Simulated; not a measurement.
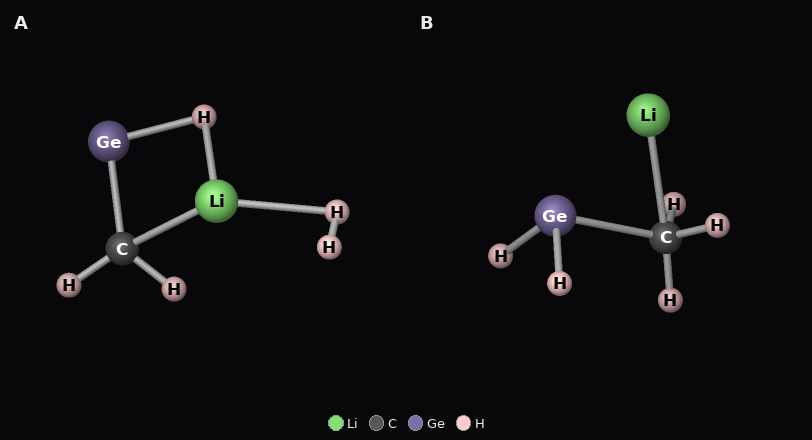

2 stationary structures of one formula. Geometries: PBE0-D4/def2-TZVP. Electronic energies: RHF-CCSD(T) (frozen core)/def2-TZVPP, without zero-point energy. No frequency run is at hand to confirm each as a minimum. Each is one conformer, not always the lowest.

Which structure is the most stable?

B is lowest (Cs); A lies 24.2 kcal/mol above it.

Give E(B) − E(A) in kcal/mol at these levels too: PBE0-D4/def2-TZVPP; RHF-CCSD(T) (frozen core)/def2-TZVPP; PBE0-D4/def2-TZVP; PBE-D4/def2-TZVPP; r2SCAN-D4/def2-TZVPP; ωB97M-V/def2-TZVPP; B3LYP-D4/def2-TZVPP.

```json
{"level": "PBE0-D4/def2-TZVPP", "E(B) − E(A) (kcal/mol)": "−27.2"}
{"level": "RHF-CCSD(T) (frozen core)/def2-TZVPP", "E(B) − E(A) (kcal/mol)": "−24.2"}
{"level": "PBE0-D4/def2-TZVP", "E(B) − E(A) (kcal/mol)": "−27.9"}
{"level": "PBE-D4/def2-TZVPP", "E(B) − E(A) (kcal/mol)": "−22.8"}
{"level": "r2SCAN-D4/def2-TZVPP", "E(B) − E(A) (kcal/mol)": "−26.1"}
{"level": "ωB97M-V/def2-TZVPP", "E(B) − E(A) (kcal/mol)": "−25.2"}
{"level": "B3LYP-D4/def2-TZVPP", "E(B) − E(A) (kcal/mol)": "−22.3"}
```

Run times: 14 timed runs behind this (inputs of 8 atoms) needed 1.6 to 35 s of wall time each (median 3.2 s), on 2 threads of Intel Xeon Platinum 8488C. The hosts were shared with other jobs. The program was a development build.
